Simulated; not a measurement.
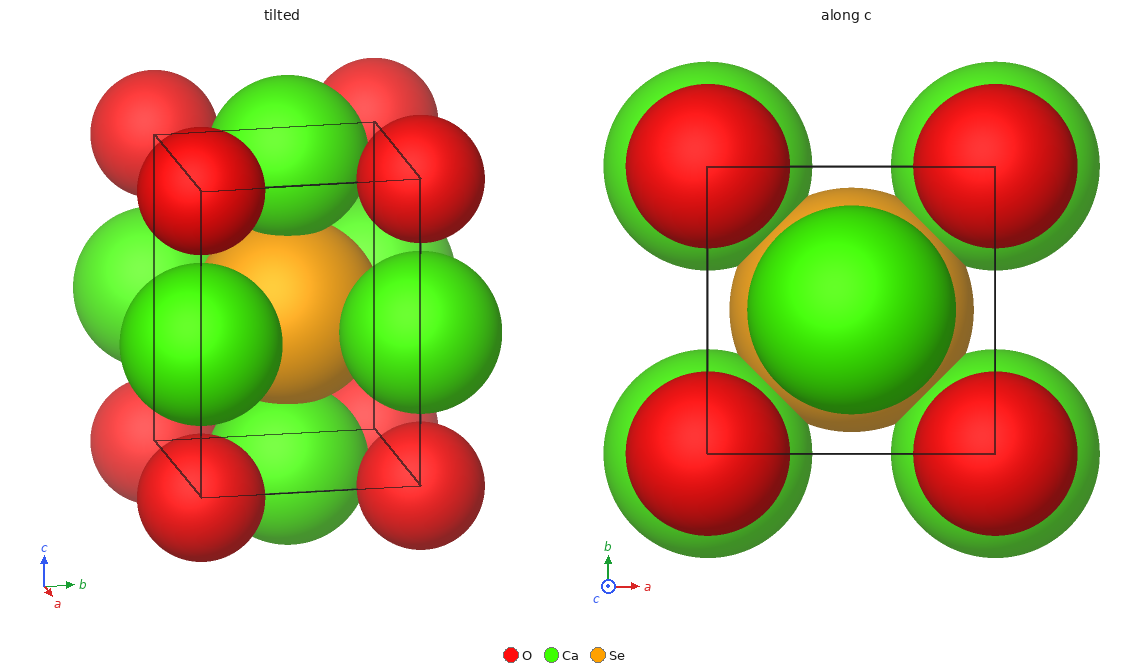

A space-filling rendering, viewed slightly off an axis and along the c axis. The frame is the conventional unit cell; atoms at its boundary are shown with their periodic copies.

Ca₂SeO, space group P4/mmm (No. 123), a = 3.883 Å, b = 3.883 Å, c = 5.494 Å, α = 90.00°, β = 90.00°, γ = 90.00°. It derives from a structure type filled with these elements by a generator (whether the compound takes this form wasn't checked). Earlier steps of the study may have refined or changed the cell and positions. The program was used for an electronic-structure calculation on it.

This one geometry was computed with an electronic-structure code (DFT, plane waves, PAW) at five levels of theory: PBE with spin-orbit coupling, PBE, r2SCAN, HSE06 and PBE0. It was relaxed beforehand with r2SCAN.

Question: How does the band gap change with the level of theory?

Answer: PBE with spin-orbit coupling: a gap of 2.01 eV, direct; PBE: a gap of 2.06 eV, direct; r2SCAN: a gap of 2.51 eV, direct; HSE06: a gap of 3.23 eV, direct; PBE0: a gap of 3.95 eV, direct.

Question: Collect the results in a table.

Answer:
| level | cutoff (eV) | k-mesh of the run's cell | gap (eV) | pressure (GPa) |
| --- | --- | --- | --- | --- |
| PBE with spin-orbit coupling | 420 | 6×6×6 | 2.01 | 1.0 |
| PBE | 420 | 6×6×6 | 2.06 | 1.0 |
| r2SCAN | 500 | 6×6×6 | 2.51 | 0.0 |
| HSE06 | 420 | 4×4×4 | 3.23 | 0.2 |
| PBE0 | 420 | 4×4×4 | 3.95 | 0.2 |

Gaps are taken on the k-mesh, the band path or extra points of each run.

Time and hardware: 5 timed runs behind this (inputs of 4 atoms) needed 4.5 to 50 s of wall time each (median 24 s), on 2 threads (processor not recorded). For example: PBE band structure, 4.5 s; r2SCAN single point, 7.6 s; PBE0 single point, 45 s; HSE06 single point, 50 s. The times give a sense of scale, and aren't a controlled comparison. The program was a development build.
